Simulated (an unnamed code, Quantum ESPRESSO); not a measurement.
## Equation of state of fcc W

How stiff is fcc W under hydrostatic load? Each row relaxes cell and atoms at a set pressure. The symmetry of the cell is held, so distortions that would lower it, which this phase may prefer, aren't tested. The phase is followed to these pressures whether or not it stays the stable one.

Calculated with the unnamed code, PBEsol, PAW files of the set soft_1, cutoff 600 eV, Fermi–Dirac smearing 0.05 eV, k-mesh 19×19×19, no spin polarisation, no spin-orbit coupling.

Reference cell, relaxed at zero pressure with PBEsol (Fm-3m): a = 2.8265 Å, b = 2.8265 Å, c = 2.8265 Å, α = 60.00°, β = 60.00°, γ = 60.00°.

```
atom       x       y       z
   W  0.0000  0.0000  0.0000
```

| V (Å³/atom) | V/V0 | P (GPa) | E − E0 (meV/atom) |
| --- | --- | --- | --- |
| 16.1855 | 1.0137 | −4.005 | 2.8 |
| 15.7147 | 0.9842 | 5.008 | 3.9 |
| 15.4807 | 0.9695 | 10.018 | 14.8 |
| 15.0590 | 0.9431 | 19.996 | 54.0 |
| 14.6829 | 0.9196 | 29.998 | 112.5 |

V0 = 15.9674 Å³ an atom, where the residual pressure P0 is −0.001 GPa. **Question.** Fit the Birch–Murnaghan law and give the pressure and the energy at V = 15.2631 Å³ an atom, a row left out above.

With the Eulerian strain f = ½[(V0/V)^(2/3) − 1] and F = (P − P0)/[3f(1 + 2f)^(5/2)], the third-order law is the line F = B0 + (3/2) B0 (B′ − 4) f.

| f | F (GPa) |
| --- | --- |
| 0.02875 | 302.43 |
| 0.01991 | 303.64 |
| 0.01043 | 304.23 |
| 0.00535 | 304.13 |
| −0.00450 | 303.25 |

A straight line through the 5 rows: the means are 0.01199 for f and 303.54 for F, Σ(Δx)² = 0.0006621 and ΣΔxΔy = −0.01802, so the slope is −0.01802/0.0006621 = −27.223 and the intercept 303.54 − (−27.223)(0.01199) = 303.86.

Hence B0 = 303.9 GPa and B′ = 4 + (−27.2)/(1.5 × 303.9) = 3.94. For the withheld volume f = 0.01527, F = 303.45 GPa and P = 14.98 GPa. The run itself gives 15.01 GPa, so the estimate misses by 0.03 GPa; the fitted rows themselves lie up to 0.06 GPa off the law.

Integrating the same law gives E − E0 = (9/2) B0 V0 f²[1 + (B′ − 4) f] + P0(V0 − V), with 1 GPa Å³ = 6.2415 meV: 31.7 meV an atom. The run itself gives 31.8 meV, so the estimate misses by 0.1 meV, a rounding's worth.

The same fit over all rows at other levels or in other programs gives B0 = 307 GPa with PBEsol (Quantum ESPRESSO, GBRV).

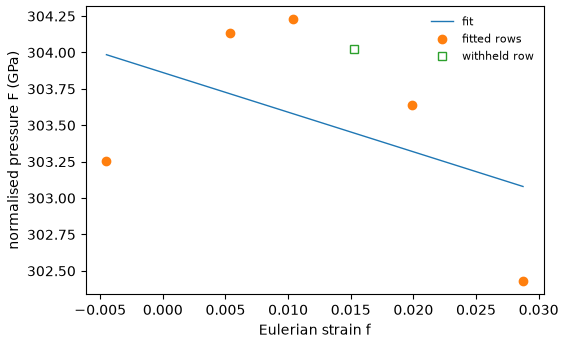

The fitted law, the rows behind it and the withheld row.

Wall times in the study that this comes from, which may hold more runs than are used here (cell relaxation, PBEsol, W, 1 atom, k-mesh 19×19×19), on shared hosts:

| program | cutoff | hardware | runs | wall time |
| --- | --- | --- | --- | --- |
| unnamed code | 600 eV | 3 threads of Intel Xeon at 2.80GHz (Skylake/Cascade Lake) | 8 | 5.8 to 18 s each |

[Logs are printed without paths, hosts, clocks, repeated set-up lines and the standing remarks that a program may print on its own settings, such as how far it seeks lower states.]

[This study's Quantum ESPRESSO runs used version 7.5.]
